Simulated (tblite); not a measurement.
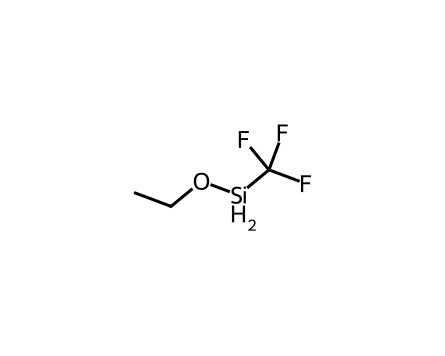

Simulated data, not a measurement (program: tblite).

### Transcribe the drawing into SMILES.

CCO[SiH2]C(F)(F)F

### Give the formula, hydrogens included.

C3H7F3OSi.

### An optimisation with GFN2-xTB gave a structure of which point group?

C1. Other conformers may differ.

Timing: the GFN2-xTB harmonic vibrations run behind this (15 atoms in its input) needed 0.74 s of wall time on one thread of Arm Neoverse N1, with a peak memory of 0.18 GiB. The host was shared with other jobs.
